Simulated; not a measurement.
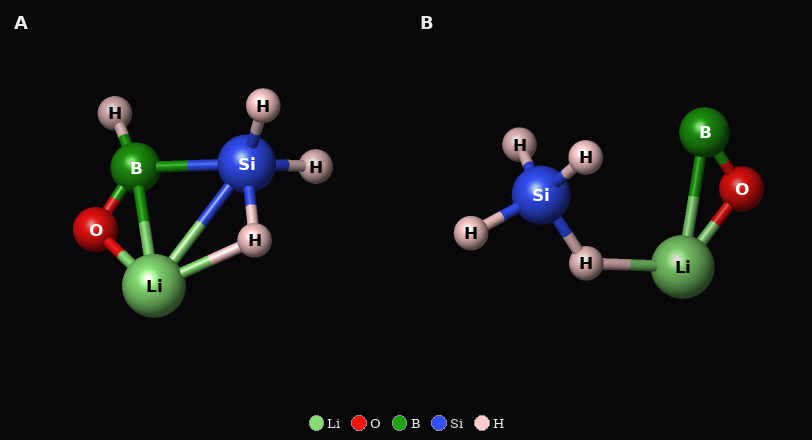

2 stationary structures of one formula. Geometries: PBE0-D4/def2-TZVP. Electronic energies: RHF-CCSD(T) (frozen core)/def2-TZVPP, without zero-point energy. No frequency run is at hand to confirm each as a minimum. Each is one conformer, not always the lowest.

Question: Which structure is the most stable?

Answer: A is lowest (Cs); B lies 24.8 kcal/mol above it (Cs).

Give E(B) − E(A) in kcal/mol at these levels too: PBE-D4/def2-TZVPP; r2SCAN-D4/def2-TZVPP; B3LYP-D4/def2-TZVPP; PBE0-D4/def2-TZVPP; PBE0-D4/def2-TZVP; ωB97M-V/def2-TZVPP; RHF-CCSD(T) (frozen core)/def2-TZVPP.

```tsv
level	E(B) − E(A) (kcal/mol)
PBE-D4/def2-TZVPP	+31.9
r2SCAN-D4/def2-TZVPP	+30.8
B3LYP-D4/def2-TZVPP	+27.2
PBE0-D4/def2-TZVPP	+31.6
PBE0-D4/def2-TZVP	+31.4
ωB97M-V/def2-TZVPP	+24.7
RHF-CCSD(T) (frozen core)/def2-TZVPP	+24.8
```

Time and hardware: 14 timed runs behind this (inputs of 8 atoms) took 2 to 70 s of wall time each (median 4.3 s), on 2 threads of Arm Neoverse V2. The hosts were shared with other jobs. The program was a development build.
